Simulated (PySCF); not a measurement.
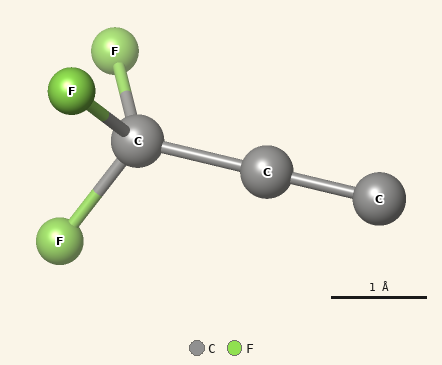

The input geometry (ball-and-stick view, seen at a tilt). Bond lengths as drawn: C–C 1.23 to 1.42 Å and C–F 1.39 Å.

## NMR shielding calculation, with input and output: C₃F₃ (charge −1)

- system: C₃F₃, charge −1
- method: GIAO KT3/Sadlej pVTZ NMR shielding, non-relativistic, gas phase (PySCF 2.14.0)

The geometry comes from this level: GFN2-xTB. It belongs to a series of runs on one base structure; here: KT3/Sadlej pVTZ. Figures and captions count atoms from 1; the log counts them from 0 in places.

### What the program printed
```
coarse grid: 6520 points
cycle   1  E = -419.0411047622  dE =  8.310e-01  |g| = 1.148e+00  |ddm| = 8.434e+00
cycle   2  E = -418.1118773400  dE =  9.292e-01  |g| = 2.379e+00  |ddm| = 1.195e+01
cycle   3  E = -419.2091162925  dE = -1.097e+00  |g| = 5.919e-01  |ddm| = 1.135e+01
cycle   4  E = -419.2994978082  dE = -9.038e-02  |g| = 1.443e-01  |ddm| = 7.678e-01
cycle   5  E = -419.3046660900  dE = -5.168e-03  |g| = 5.344e-02  |ddm| = 3.978e-01
cycle   6  E = -419.3053192666  dE = -6.532e-04  |g| = 7.573e-03  |ddm| = 1.269e-01
cycle   7  E = -419.3053286104  dE = -9.344e-06  |g| = 3.198e-03  |ddm| = 2.445e-02
cycle   8  E = -419.3053322560  dE = -3.646e-06  |g| = 2.916e-04  |ddm| = 7.484e-03
final grid: 68440 points
cycle   9  E = -419.3269208852  dE = -1.711e-04  |g| = 3.730e-02  |ddm| = 3.938e-01
cycle  10  E = -419.3263522488  dE =  5.686e-04  |g| = 6.641e-02  |ddm| = 1.172e-01
cycle  11  E = -419.3271385317  dE = -7.863e-04  |g| = 4.535e-03  |ddm| = 7.240e-02
cycle  12  E = -419.3271403638  dE = -1.832e-06  |g| = 4.147e-03  |ddm| = 1.101e-02
cycle  13  E = -419.3271449317  dE = -4.568e-06  |g| = 5.557e-04  |ddm| = 4.472e-03
cycle  14  E = -419.3271450213  dE = -8.957e-08  |g| = 5.791e-05  |ddm| = 1.599e-03
cycle  15  E = -419.3271450220  dE = -7.094e-10  |g| = 2.574e-05  |ddm| = 2.593e-04
```

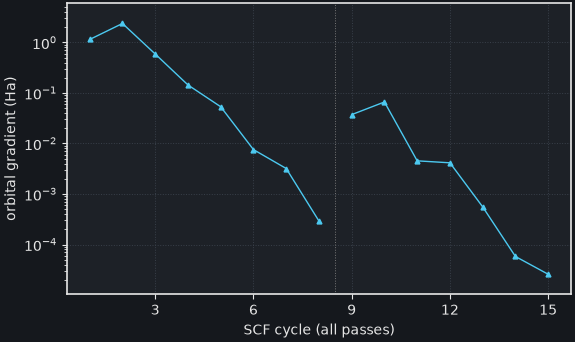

Convergence of the self-consistent field: orbital gradient against the SCF cycle. The dotted line marks the change from a coarse to the final integration grid. The first 8 cycles use a coarse grid, the final grid takes over at cycle 9, and the field converges after 15 cycles in all.

```
converged SCF energy = -419.3271450220

GIAO shielding tensors (ppm)
atom      isotropic    diamagn.    paramagn.     s11        s22        s33       span
  0 C       26.699     300.438    -273.739    -72.557    -72.508    225.162    297.720
  1 C      113.449     265.023    -151.575     24.521     24.546    291.280    266.760
  2 C       77.838     260.045    -182.207     68.899     68.932     95.684     26.785
  3 F      203.108     458.356    -255.248     91.618    161.088    356.617    264.999
  4 F      203.058     458.377    -255.319     91.541    160.896    356.736    265.195
  5 F      203.097     458.356    -255.260     91.599    161.040    356.651    265.052
```

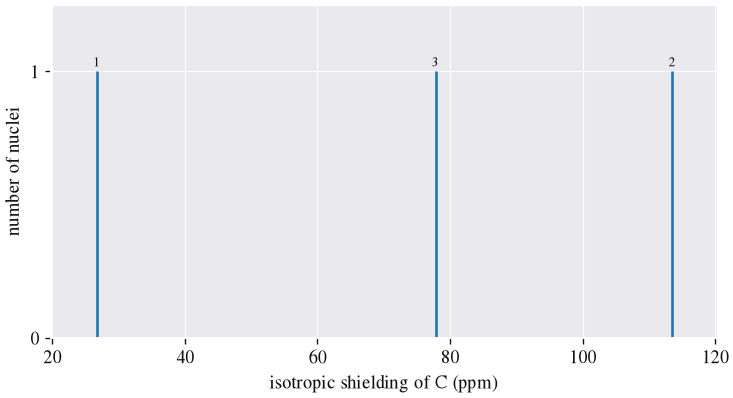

Isotropic shieldings of the carbon nuclei in this fixed geometry, labelled by atom number; shielding grows to the right, so chemical shift grows to the left. The least shielded is C1 (26.7 ppm), the most shielded C2 (113.4 ppm).

The run was set up as follows.

### Input
```
{"job": {"kind": "nmr", "xc": "KT3", "basis": "Sadlej pVTZ", "pop": false}, "charge": -1, "multiplicity": 1}
C      2.278104    -0.040852    -0.043066
C      1.044840    -0.018449    -0.022189
C     -0.373484     0.007012     0.003081
F     -0.973534     1.098579    -0.618512
F     -0.960381     0.024981     1.265519
F     -1.012423    -1.069281    -0.606406
```

The first line tells a small driver script what to run in PySCF; the rest is the geometry in Å.

Command:
```bash
OMP_NUM_THREADS=1 python <driver script> task.json out
```

### Summary

```csv
quantity,value
outcome,converged
total energy,−419.327145 hartree
HOMO,−0.97 eV
LUMO,3.11 eV
"isotropic shielding, C",26.7 to 113.4 ppm
"isotropic shielding, F",203.1 to 203.1 ppm
hardware,"1 CPU thread, shared host"
wall time,12 s
peak memory,0.5 GiB
```

### Remarks

Settings noted for this run: KT3/Sadlej pVTZ.

Hardware: one thread of Arm Neoverse V2. The machine was shared with other jobs.
